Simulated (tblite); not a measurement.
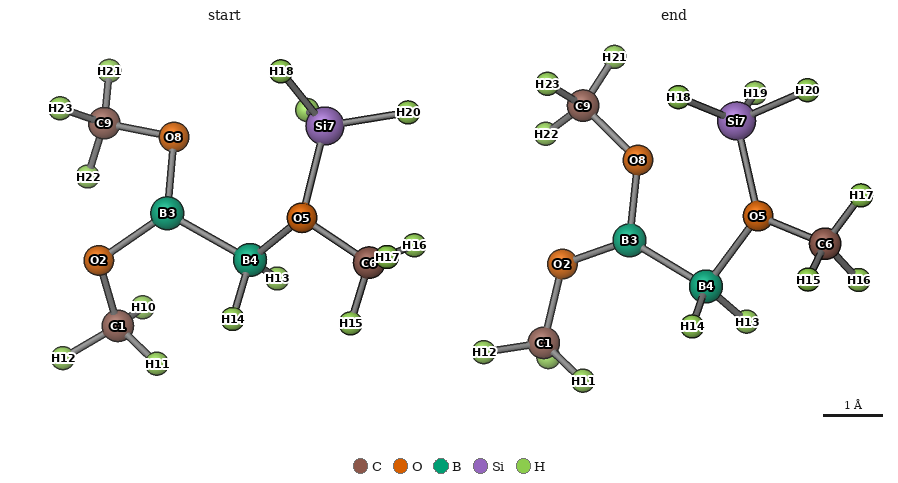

The structure of C$_{3}$H$_{14}$B$_{2}$O$_{3}$Si before (left) and after (right) a relaxation, at one scale.

The picture is a ball-and-stick view, seen at a tilt.

The calculation used GFN2-xTB geometry optimisation, gas phase in tblite 0.8.0. 

> What changed between the two?

H17 moves most after the best rigid fit: 1.37 Å. Largest moves by element: H 1.37 Å, O 0.83 Å, B 0.74 Å, C 0.72 Å, Si 0.66 Å. Near-neighbour distances that change, for instance: Si7–O8 2.919 → 2.067 Å, B3–Si7 3.163 → 2.950 Å, B4–O5 1.455 → 1.598 Å, O2–B3 1.468 → 1.361 Å. Among the angles between lasting bonds that change: H18–Si7–H19 107.8° → 132.9°, O2–B3–B4 117.5° → 134.5°, B3–O8–C9 107.6° → 124.5°. Among other motions, torsion angles change about C1–O2 by about 50°, O8–C9 by about 25°. The energy falls by 232.9 kJ/mol in 144 geometry steps.

The GFN2-xTB geometry optimisation behind this (23 atoms in its input) took 4 s on one thread of Intel Xeon at 2.5 GHz, with a peak memory of 0.18 GiB. The host was shared with other jobs, which can slow a run.
